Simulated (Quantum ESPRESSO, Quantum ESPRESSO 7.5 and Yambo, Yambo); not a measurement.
# How the form of the self-energy moves the gap of AlN (honeycomb monolayer)

Aim: compare treatments of exchange, screening and correlation for the gap of AlN (honeycomb monolayer).

Method: PBE and many-body steps on it, plane waves, in Quantum ESPRESSO 7.5 and Yambo 5.3.0.

## 1. Starting point

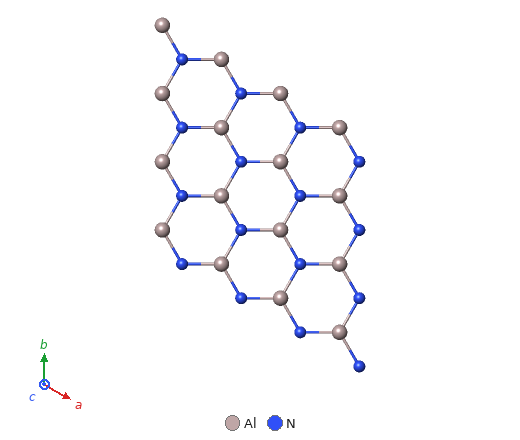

The starting structure, seen from above (aluminium light grey, nitrogen blue). 4×4×1 cells are drawn.

The cell holds 2 atoms: 1 Al and 1 N. Its edges and angles: a = 3.127 Å, b = 3.127 Å, c = 14.000 Å, α = 90.0°, β = 90.0°, γ = 120.0°. Vacuum lies along c.

The structure was relaxed with PBE. The runs that relaxed it are not among those shown.

## 2. Empty states on the mesh, 12×12×1 mesh, 161 bands

This step: Quantum ESPRESSO 7.5; DFT, PBE, plane waves, norm-conserving pseudopotentials.

The sums over transitions need many empty states on a uniform mesh; this step solves for them.

Contents of pw.in:

```
&control
  calculation = 'nscf'
  prefix = 'x'
  outdir = 'o'
  pseudo_dir = 'pseudo'
/
&system
  ibrav = 0
  nat = 2
  ntyp = 2
  ecutwfc = 72.0
  nbnd = 161
  force_symmorphic = .true.
/
&electrons
  conv_thr = 1e-9
  electron_maxstep = 80
  diago_full_acc = .true.
  diago_thr_init = 5e-6
/
ATOMIC_SPECIES
  Al 26.982 Al.upf
  N 14.007 N.upf
CELL_PARAMETERS angstrom
  3.1271796065 -0.0000000001 0.0000000000
  -1.5635898031 2.7082169815 0.0000000000
  0.0000000000 0.0000000000 14.0000000000
ATOMIC_POSITIONS crystal
  Al 0.3333333333 0.6666666667 0.5000000000
  N 0.6666666667 0.3333333333 0.5000000000
K_POINTS automatic
  12 12 1 0 0 0
```

Started as:

```sh
> OMP_NUM_THREADS=1 mpirun -n 8 pw.x -nk 4 -in pw.in > pw.out
```

The log of the run:

```text
Program PWSCF v.7.5 starts

     This program is part of the open-source Quantum ESPRESSO suite
     for quantum simulation of materials; please cite
         "P. Giannozzi et al., J. Phys.:Condens. Matter 21 395502 (2009);
         "P. Giannozzi et al., J. Phys.:Condens. Matter 29 465901 (2017);
         "P. Giannozzi et al., J. Chem. Phys. 152 154105 (2020);
     in publications or presentations arising from this work. More details at

     Atomic positions and unit cell read from directory:
     o/x.save/

     Message from routine setup:
[...]
69.1828

          k = 0.0000 0.1925 0.0000 (  8202 PWs)   bands (ev):

[...]
35.5822  36.3263  36.4159  38.0289  38.5531  38.7002  39.4319  39.8330
     [... 9 further rows ...]
    67.6958  67.7011  68.4290  68.7978  68.9820  69.0991  69.2165  70.1324
    70.4291

          k = 0.0000 0.2887 0.0000 (  8228 PWs)   bands (ev):

     [... further k-points ...]

     highest occupied, lowest unoccupied level (ev):    -3.1322   -0.2256

     XML data file, pseudopotentials, collected wavefunctions

=------------------------------------------------------------------------------=
   JOB DONE.
=------------------------------------------------------------------------------=
```

Wall time 33 s (8 MPI ranks of Arm Neoverse V1, shared host); peak memory 0.84 GiB; 4.4 min of CPU time.

This step gave:

* gap: 2.907 eV
* k of the valence top: 0.3333, 0.3333, 0
* k of the conduction bottom: 0, 0, 0
* least direct gap: 3.616 eV
* k points computed: 19
* lowest point of the top converged band, above the valence top: 68.9329 eV

On this mesh the gap is 2.907 eV.

The density comes from a self-consistent run that is not shown.

## 3. Conversion and set-up

This step: Yambo 5.3.0; conversion and set-up on PBE, plane waves, norm-conserving pseudopotentials.

The states are converted to the many-body program's format and the q mesh is built.

Started as:

```sh
> (cd o/x.save; p2y > p2y.log; mv SAVE ../..); yambo > setup.log
```

The log of the run:

```text
 Yambo, version 5.3.0

 [02] CORE Variables Setup
 =========================

  [02.01] Unit cells
  ==================

  Cell kind             :  HCP
  Atoms in the cell     :  Al  N
  number of Al atoms    :  1
  number of N  atoms    :  1

  List of atomic masses
  Mass of Al    :  26.98200
  Mass of N     :  14.00700

  List of atomic coordinates    : [cc]
  Al1       : -0.10650E-09   3.4119       13.228      order 1
  N1       :   2.95476   1.70593  13.22808  order 2

  Alat factors          :   5.90951   5.11779  26.45617 [a.u.]
  Direct lattice volume :  800.1307 [a.u.]
[...]
rlu = crystal or reduced units; cc = cartesian coordinates; iku = interal k-units

 Q [ 1]         [rlu]:  0.000000  0.000000  0.000000
 Q [ 2]         [rlu]:  0.60293E-17  0.83333E-01   0.0000
 Q [ 3]         [rlu]:  0.12059E-16  0.16667       0.0000
[...]
Q [ 8]         [rlu]:  0.083333  0.083333  0.000000
 Q [ 9]         [rlu]:  0.083333  0.166667  0.000000
 Q [10]         [rlu]:  0.083333  0.250000  0.000000
     [... 7 further rows ...]
 Q [18]         [rlu]:  0.250000  0.333333  0.000000
 Q [19]         [rlu]:  0.333333  0.333333  0.000000

  [03.01] X indexes
  =================

   [03.01.01] Sigma indexes
   ========================

 [06] Game Over & Game summary
```

## 4. G0W0, Godby-Needs plasmon pole

G0W0 replaces the xc potential by the self-energy, built once from these orbitals. Only a window of levels is corrected, while the sums run over the empty bands that the input names.

This step: G0W0 on PBE, plane waves, norm-conserving pseudopotentials.

Contents of gw2.in:

```
HF_and_locXC
gw0
dyson
ppa
em1d
rim_cut
rim_w
RandQpts= 3000000
RandGvec= 100 RL
CUTGeo= "slab z"
RandGvecW= 9 RL
EXXRLvcs= 72 Ry
VXCRLvcs= 288 Ry
Chimod= "HARTREE"
% BndsRnXp
 1 | 77 |
%
NGsBlkXp= 9.5 Ry
% LongDrXp
 1 | 1 | 0 |
%
% GbndRnge
 1 | 77 |
%
DysSolver= "n"
ExtendOut
PPAPntXp= 27.21138 eV
% QPkrange
 19 | 19 | 3 | 6 |
 1 | 1 | 3 | 6 |
%
```

Started as:

```sh
> OMP_NUM_THREADS=1 mpirun -n 8 yambo -F gw2.in -J gw2 -C gw2 > gw2.log
```

The log of the run:

```text
 Yambo, version 5.3.0

 [02] CORE Variables Setup
 =========================

  [... cell, symmetries and grids as in the set-up ...]

  [02.05] Energies & Occupations
  ==============================

  [X] === General ===
  [X] Electronic Temperature                        :  0.000000  0.000000 [eV K]
  [X] Bosonic    Temperature                        :  0.000000  0.000000 [eV K]
  [X] Finite Temperature mode                       : no
  [X] El. density                                   :  0.67472E+23 [cm-3]
  [X] Fermi Level                                   : -3.132213 [eV]

  [X] === Gaps and Widths ===
  [X] Conduction Band Min                           :  2.906608 [eV]
  [X] Valence Band Max                              :  0.000000 [eV]
  [X] Filled Bands                                  :   4
  [X] Empty Bands                                   :    5  161
  [X] Direct Gap                                    :  3.616364 [eV]
  [X] Direct Gap localized at k                     :  1
  [X] Indirect Gap                                  :  2.906608 [eV]
  [X] Indirect Gap between kpts                     :  19   1
  [X] Last valence band width                       :  1.221556 [eV]
  [X] 1st conduction band width                     :  3.104217 [eV]

 [03] Transferred momenta grid and indexing
 ==========================================

 IBZ Q-points                                      :  19
 BZ  Q-points                                      :  144

 K/Q-points units:
 rlu = crystal or reduced units; cc = cartesian coordinates; iku = interal k-units

 Q [ 1]         [rlu]:  0.000000  0.000000  0.000000
 Q [ 2]         [rlu]:  0.60293E-17  0.83333E-01   0.0000
 Q [ 3]         [rlu]:  0.12059E-16  0.16667       0.0000
 Q [ 4]         [rlu]:  0.18088E-16  0.25000       0.0000
 Q [ 5]         [rlu]:  0.24117E-16  0.33333       0.0000
 Q [ 6]         [rlu]:  0.30146E-16  0.41667       0.0000
 Q [ 7]         [rlu]: -0.36176E-16 -0.50000       0.0000
 Q [ 8]         [rlu]:  0.083333  0.083333  0.000000
 Q [ 9]         [rlu]:  0.083333  0.166667  0.000000
 Q [10]         [rlu]:  0.083333  0.250000  0.000000
     [... 7 further rows ...]
 Q [18]         [rlu]:  0.250000  0.333333  0.000000
 Q [19]         [rlu]:  0.333333  0.333333  0.000000

 [04] Coloumb potential Random Integration (RIM)
 ===============================================

 Performing RIM of v_slab

  [04.01] RIM initialization
  ==========================

  * Diagonal components only detected *

  8 x (sBL volume)        :  0.017223 [a.u.]
  sBZ random points       :  3000000
  Points outside the sBZ  :  24000829
  RL volume               :  0.310012 [a.u.]
  Integrated volume       :  0.310001 [a.u.]

  [04.02] RIM integrals
  =====================

  Gamma point sphere radius             :  0.024023 [a.u.]
  Points outside the sphere             :  2398884
  [Int_sBZ(q=0) 1/q^2]*(Vol_sBZ)^(-1/3) =:  6.946042
                                 should be <:  7.795600

  Summary of Coulomb integrals for non-metallic bands |Q|[au] RIM/Bare

  Q [1] 0.100000E-4 0.891021 * Q [2] 0.102310 0.796960
  Q [8] 0.177205 0.933211 * Q [3] 0.204619 0.957449
  Q [9] 0.270686 0.988528 * Q [4] 0.306929 0.996262
  Q [13] 0.354411 1.001460 * Q [10] 0.368882 1.002368
  Q [5] 0.409238 1.003857 * Q [14] 0.445957 1.004362
  Q [11] 0.468841 1.004455 * Q [6] 0.511548 1.004349
  Q [17] 0.531616 1.004214 * Q [15] 0.541371 1.004151
  Q [12] 0.569636 1.003934 * Q [7] 0.613857 1.003459
  Q [18] 0.622325 1.003483 * Q [16] 0.638923 1.003350
  Q [19] 0.708822 1.002807
  Non-periodic chartesian directions : none
  Optical renormalization            :  26.45617 [au]
  Polarizability dimension           : length

 [05] Coloumb potential CutOffslab
 =================================

 Cut directionsZ
 Slab Cutoff:Z
 Symmetry test passed : yes

 [06] Dipoles
 ============

  [06.01] Setup: observables and procedures
  =========================================

 [07] Dynamic Dielectric Matrix (PPA)
 ====================================

[...]
<3|nlXC|3> = -19.22672  0.15175E-17 <3|lXC|3> = -13.87704 -0.47204E-16
 <4|nlXC|4> = -19.03998 -0.10852E-16 <4|lXC|4> = -15.13171  0.56645E-15
 <5|nlXC|5> = -2.615925  0.96949E-18 <5|lXC|5> = -6.808353  0.24516E-31
 <6|nlXC|6> = -4.388834  0.12482E-18 <6|lXC|6> = -9.320350  0.94408E-16

  [08.01] Hartree-Fock occupations report
  =======================================

  [Hartree-Fock] === General ===
  [Hartree-Fock] Electronic Temperature             :  0.000000  0.000000 [eV K]
  [Hartree-Fock] Bosonic    Temperature             :  0.000000  0.000000 [eV K]
  [Hartree-Fock] Finite Temperature mode            : no
  [Hartree-Fock] El. density                        :  0.67472E+23 [cm-3]
  [Hartree-Fock] Fermi Level                        : -3.132213 [eV]

  [Hartree-Fock] === Gaps and Widths ===
  [Hartree-Fock] Conduction Band Min                :  3.166891 [eV]
  [Hartree-Fock] Valence Band Max                   : -0.092198 [eV]
  [Hartree-Fock] Filled Bands                       :   4
  [Hartree-Fock] Empty Bands                        :    5  161
  [Hartree-Fock] Direct Gap                         :  3.932922 [eV]
  [Hartree-Fock] Direct Gap localized at k          :  2
  [Hartree-Fock] Indirect Gap                       :  3.259090 [eV]
  [Hartree-Fock] Indirect Gap between kpts          :  18   2
  [Hartree-Fock] Last valence band width            :  4.924103 [eV]
  [Hartree-Fock] 1st conduction band width          :  7.036362 [eV]

 [09] Dyson equation: Newton solver
 ==================================

  [09.01] RIM-W interpolation
  ===========================

  [WARNING] RIM-W works only for 2D semiconductors with slab cutoff
  Found compatible q grid: 2D
  q_min[ 1 ]:  0.83333E-01  0.41289E-11   0.0000     [rlu]
   0.083333  0.041667  0.000000 [iku]
  q_min[ 2 ]:  0.60293E-17  0.83333E-01   0.0000     [rlu]
   0.30771E-11  0.83333E-01   0.0000     [iku]
  G-vectors :   9
  G-vectors loaded:   63
  Number of interpolated frequencies:  2

  Evaluating coefficients q = 0
  Evaluating coefficients q = 0

  [09.02] RIM-W integrals
  =======================

  8 x (sBL volume)        :  0.017223 [a.u.]
  sBZ random points       :  3000000
  Points outside the sBZ  :  24000829
  RL volume               :  0.310012 [a.u.]
  Integrated volume       :  0.310001 [a.u.]

  [09.03] RIM integrals
  =====================

  Comparison between head Wc = W - v averages: < Wc > [au] RIM-W/RIM

   < -Wc [Q = 1] > 0.670429E-2 0.442498E-5 * < -Wc [Q = 2] > 0.002505 0.002464
   < -Wc [Q = 3] > 0.688195E-3 0.682963E-3 * < -Wc [Q = 4] > 0.269884E-3 0.267899E-3
   < -Wc [Q = 5] > 0.129855E-3 0.129110E-3 * < -Wc [Q = 6] > 0.713938E-4 0.710723E-4
   < -Wc [Q = 7] > 0.429032E-4 0.427453E-4 * < -Wc [Q = 8] > 0.929832E-3 0.923191E-3
   < -Wc [Q = 9] > 0.366205E-3 0.363650E-3 * < -Wc [Q = 10] > 0.170632E-3 0.169659E-3
   < -Wc [Q = 11] > 0.909580E-4 0.905519E-4 * < -Wc [Q = 12] > 0.533717E-4 0.531786E-4
   < -Wc [Q = 13] > 0.189701E-3 0.188677E-3 * < -Wc [Q = 14] > 0.104877E-3 0.104456E-3
   < -Wc [Q = 15] > 0.622906E-4 0.620977E-4 * < -Wc [Q = 16] > 0.392468E-4 0.391504E-4
   < -Wc [Q = 17] > 0.658965E-4 0.657096E-4 * < -Wc [Q = 18] > 0.428353E-4 0.427464E-4
   < -Wc [Q = 19] > 0.298412E-4 0.298009E-4

  Comparison between head Wc = W - v averages: < Wc > [au] RIM-W/RIM

   < -Wc [G = 1,G`=0] > 0.670429E-2 0.442498E-5 * < -Wc [G = 2,G`=0] >-0.472597E-3  0.00000
   < -Wc [G = 3,G`=0] >-0.472597E-3  0.00000 * < -Wc [G = 4,G`=0] > 0.197793E-4  0.00000
   < -Wc [G = 5,G`=0] > 0.197793E-4  0.00000 * < -Wc [G = 6,G`=0] >-0.122913E-4  0.00000
   < -Wc [G = 7,G`=0] >-0.122913E-4  0.00000 * < -Wc [G = 8,G`=0] >-0.132096E-6  0.00000
   < -Wc [G = 9,G`=0] >-0.132096E-6  0.00000

 [10] G0W0 (W PPA)
 =================

 [  GW  ] Bands range     :    1   77
 [GW/PPA] G damping       :  0.100000 [eV]

 QP @ state[ 1 ] K range:  1  1
 QP @ state[ 1 ] b range:   3   6
 QP @ state[ 2 ] K range:  19  19
 QP @ state[ 2 ] b range:   3   6

  Sc/G bands                                       :    1   77
  Sc/G damping                                     :  0.100000 ev
  Sc bands terminator                              : no
  Sx RL components                                 :   8177

  QP @ state[ 1 ] K range                          :  1  1
  QP @ state[ 1 ] b range                          :   3   6
  QP @ state[ 2 ] K range                          :  19  19
  QP @ state[ 2 ] b range                          :   3   6
  GF energies kind                                 : Perdew, Burke & Ernzerhof(X)+Perdew, Burke & Ernzerhof(C)
  GF WF`s kind                                     : Perdew, Burke & Ernzerhof(X)+Perdew, Burke & Ernzerhof(C)
  Xs energies kind                                 : Perdew, Burke & Ernzerhof(X)+Perdew, Burke & Ernzerhof(C)
  Xs WF`s kind                                     : Perdew, Burke & Ernzerhof(X)+Perdew, Burke & Ernzerhof(C)

 [14] Game Over & Game summary
```

Numbers from this step:

```yaml
g0w0_gap_on_the_points_computed: 5.081 eV
starting_gap_on_the_mesh: 2.907 eV
k_of_the_valence_top: 0.3333, 0.3333, 0
k_of_the_conduction_bottom: 0, 0, 0
least_direct_g0w0_gap_on_the_computed_points: 5.687 eV
z_at_the_valence_top: 0.7899
z_at_the_conduction_bottom: 0.8659
```

The gap on the mesh goes from 2.91 eV to 5.08 eV, a correction of +2.17 eV.

[end of part 1 of 2]

[Paths, hosts, dates, memory and timing lines, banners, echoed tables and standing remarks are left out of the program output.]

[Logs are printed without paths, hosts, clocks, repeated set-up lines and the standing remarks that a program may print on its own settings, such as how far it seeks lower states.]

[Runs of the session that timed out or met a known fault of the program may be left out.]

[Hosts, paths, dates, database ids (printed as entryN), source tags and the programs' standing remarks are cut or masked in the printed files.]
